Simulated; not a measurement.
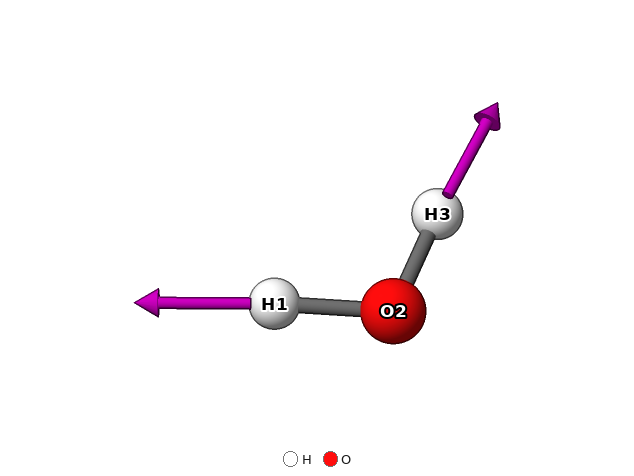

The arrows show one normal mode. Harmonic vibrations computed with RKS PBE0-D4/def2-TZVP at a stationary point of the same level.

### What kind of motion is it?

Mostly in-phase stretching of 2 O–H bonds.

### Estimate its harmonic wavenumber.

3852 cm⁻¹; it is mode 2 of 3 counted from the lowest.

Run time: the PBE0-D4/def2-TZVP vibrational analysis behind this (3 atoms in its input) needed 0.85 s (wall time) on 8 threads of Arm Neoverse V1. The host was shared with other jobs. The program was a development build.
